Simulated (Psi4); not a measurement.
# PbS (SMILES [S][Pb]): TPSSh/def2-TZVPP (core potential)

Aim: the vertical ionisation energy of PbS at TPSSh/def2-TZVPP (core potential), from 2 runs. 

The results are computed with Psi4 1.11.

2 further runs of the same task are left out: 2 set aside as unsound or not needed.

## Step 1: The molecule

PbS has 2 atoms, charge 0, and is taken as a singlet. As SMILES, `[S][Pb]`. Geometry: the measured bond length.

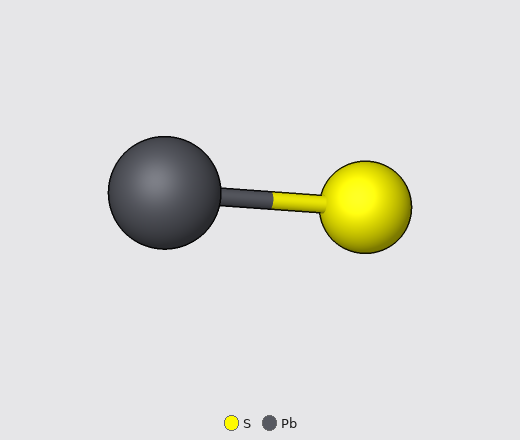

The structure, seen from a chosen angle (sulfur yellow, lead dark grey).

## Step 2: A single-point energy at TPSSh/def2-TZVPP (core potential)

The input, job.in:

```
memory 1600 mb

molecule {
  S      0.00000000     0.00000000     0.00000000
  Pb     0.00000000     0.00000000     4.32154475
  units bohr
  symmetry c1
  no_reorient
  no_com
}

set {
  basis                def2-TZVPP
  puream               true
  e_convergence        1e-09
  d_convergence        1e-08
  scf_type             pk
  dft_radial_points    99
  dft_spherical_points 590
}

energy('tpssh')
```

Run with:

```sh
$ psi4 -i job.in -o job.out -n 1
```

job.out, cut to the lines that bear on the results:

```text
[...]
    !!!  WARNING: ECP capability is in beta. Please check occupations closely.  !!!
[...]
  Running in c1 symmetry.
[...]
  Nuclear repulsion =   81.452355665181983
[...]
  Multiplicity = 1
[...]
  Nalpha       = 19
  Nbeta        = 19
[...]
    Number of basis functions: 92
[...]
 WARNING: Atomic UHF is not converging! Try casting from a smaller basis or call Rob at CCMST.
   -------------------------
[...]
   @RKS iter   1:  -590.83892993335223   -1.02926e+00   8.10311e-03 DIIS/ADIIS
[...]
   @RKS iter  12:  -591.07838747102687   -7.95808e-12   4.66641e-09 DIIS
[...]
    Orbital Energies [Eh]
    ---------------------
    Doubly Occupied:
       1A    -88.679914     2A     -7.825546     3A     -5.772234
       4A     -5.771576     5A     -5.771576     6A     -5.451669
       7A     -3.301853     8A     -3.301853     9A     -3.291645
      10A     -0.836928    11A     -0.835433    12A     -0.835433
      13A     -0.827046    14A     -0.827046    15A     -0.632926
      16A     -0.455875    17A     -0.243621    18A     -0.236187
      19A     -0.236187
[...]
  @RKS Final Energy:  -591.07838747102687
   => Energetics <=
    Nuclear Repulsion Energy =             81.4523556651819831
    One-Electron Energy =               -1049.1401979066167769
    Two-Electron Energy =                 414.2973260453949820
    DFT Exchange-Correlation Energy =     -37.6878712749871383
    Empirical Dispersion Energy =           0.0000000000000000
    VV10 Nonlocal Energy =                  0.0000000000000000
    Total Energy =                       -591.0783874710268719
[...]
 Multipole Moments:
 ------------------------------------------------------------------------------------
     Multipole            Electronic (a.u.)      Nuclear  (a.u.)        Total (a.u.)
 ------------------------------------------------------------------------------------
 L = 1.  Multiply by 2.5417464519 to convert [e a0] to [Debye]
 Dipole X            :          0.0000002            0.0000000            0.0000002
 Dipole Y            :          0.0000001            0.0000000            0.0000001
 Dipole Z            :        -93.4688079           95.0739845            1.6051766
 Magnitude           :                                                    1.6051766
[...]
```

Wall time 28 s (1 thread of Intel Xeon at 2.50GHz (Skylake/Cascade Lake), shared host); peak memory 0.94 GiB.

## Step 3: The doublet cation: energy and gradient at UTPSSh/def2-TZVPP (core potential)

The input, job.py:

```python
import psi4

psi4.set_memory(1600000000)
psi4.set_num_threads(1)
psi4.set_output_file('pbs.out', False)

molecule = psi4.geometry("""
1 2
S      0.000000     0.000000     0.000000
Pb     0.000000     0.000000     2.286863
symmetry c1
no_reorient
no_com
""")

psi4.set_options({
    'basis': 'def2-TZVPP',
    'reference': 'uks',
    'puream': True,
    'e_convergence': 1e-09,
    'd_convergence': 1e-08,
    'scf_type': 'pk',
    'dft_radial_points': 99,
    'dft_spherical_points': 590,
    'maxiter': 100,
})

E = psi4.gradient('tpssh')
print('gradient / Eh bohr^-1')
print(E.np.round(6))
for k, v in sorted(psi4.core.scalar_variables().items()):
    print(f'{k:45s} {v:18.10f}')
```

Run with:

```sh
$ python job.py
```

pbs.out, cut to the lines that bear on the results:

```text
[...]
    !!!  WARNING: ECP capability is in beta. Please check occupations closely.  !!!
[...]
  Running in c1 symmetry.
[...]
  Nuclear repulsion =   81.452355543747046
[...]
  Multiplicity = 2
[...]
  Nalpha       = 19
  Nbeta        = 18
[...]
    Number of basis functions: 92
[...]
 WARNING: Atomic UHF is not converging! Try casting from a smaller basis or call Rob at CCMST.
   -------------------------
[...]
   @UKS iter   1:  -590.60147314222286   -7.81563e-01   6.69305e-03 DIIS/ADIIS
[...]
   @UKS iter  16:  -590.75065038448122   -2.27374e-12   4.51658e-09 DIIS
[...]
   @S^2 Observed:                7.559743472E-01
[...]
  @UKS Final Energy:  -590.75065038448122
   => Energetics <=
    Nuclear Repulsion Energy =             81.4523555437470463
    One-Electron Energy =               -1039.3961884482489495
    Two-Electron Energy =                 404.6857865809711825
    DFT Exchange-Correlation Energy =     -37.4926040609504980
    Empirical Dispersion Energy =           0.0000000000000000
    VV10 Nonlocal Energy =                  0.0000000000000000
    Total Energy =                       -590.7506503844813324
[...]
 Multipole Moments:
 ------------------------------------------------------------------------------------
     Multipole            Electronic (a.u.)      Nuclear  (a.u.)        Total (a.u.)
 ------------------------------------------------------------------------------------
 L = 1.  Multiply by 2.5417464519 to convert [e a0] to [Debye]
 Dipole X            :         -0.0000007            0.0000000           -0.0000007
 Dipole Y            :         -0.0000006            0.0000000           -0.0000006
 Dipole Z            :        -91.1572236           95.0739846            3.9167611
 Magnitude           :                                                    3.9167611
[...]
  -Total Gradient:
     Atom            X                  Y                   Z
    ------   -----------------  -----------------  -----------------
       1        0.000000007021     0.000000005061     0.060778613522
       2       -0.000000007022    -0.000000005062    -0.060737746701
[...]
```

Standard output:

```text
gradient / Eh bohr^-1
[[ 0.        0.        0.060779]
 [-0.       -0.       -0.060738]]
CURRENT ENERGY                                   -590.7506503845
CURRENT REFERENCE ENERGY                         -590.7506503845
DD SOLVATION ENERGY                                 0.0000000000
DFT FUNCTIONAL TOTAL ENERGY                      -590.7506503845
DFT TOTAL ENERGY                                 -590.7506503845
DFT VV10 ENERGY                                     0.0000000000
DFT XC ENERGY                                     -37.4926040610
GRID ELECTRONS ALPHA                               18.9999997849
GRID ELECTRONS BETA                                17.9999998182
GRID ELECTRONS TOTAL                               36.9999996031
NUCLEAR REPULSION ENERGY                           81.4523555437
ONE-ELECTRON ENERGY                             -1039.3961884482
PCM POLARIZATION ENERGY                             0.0000000000
PE ENERGY                                           0.0000000000
SCF ITERATION ENERGY                             -590.7506503845
SCF ITERATIONS                                     16.0000000000
SCF TOTAL ENERGY                                 -590.7506503845
TWO-ELECTRON ENERGY                               404.6857865810
XC GRID RADIAL POINTS                              99.0000000000
XC GRID SPHERICAL POINTS                          590.0000000000
XC GRID TOTAL POINTS                           108897.0000000000
```

Run time: 68 s. Hardware: 1 thread of Intel Xeon at 2.50GHz (Skylake/Cascade Lake), shared host; peak memory 0.94 GiB.

## Step 4: Summary of results

At TPSSh/def2-TZVPP (core potential):

```
                                          quantity          value
                         singlet PbS: total energy  -591.07839 Eh
                        singlet PbS: dipole moment         4.08 D
                          singlet PbS: HOMO energy       -6.43 eV
                          singlet PbS: LUMO energy       -2.72 eV
                        singlet PbS: HOMO–LUMO gap        3.71 eV
                      doublet cation: total energy  -590.75065 Eh
doublet cation: HOMO energy (highest over α and β)      -12.89 eV
 doublet cation: LUMO energy (lowest over α and β)      -11.43 eV
                              doublet cation: ⟨S²⟩          0.756
          doublet cation: largest force on an atom     3.125 eV/Å
vertical ionisation energy (to the doublet cation)       8.918 eV
```

**Reading.** The vertical ionisation energy comes to 8.92 eV (206 kcal/mol). The negative HOMO energy of the first species, 6.43 eV, lies 2.49 eV below that difference.
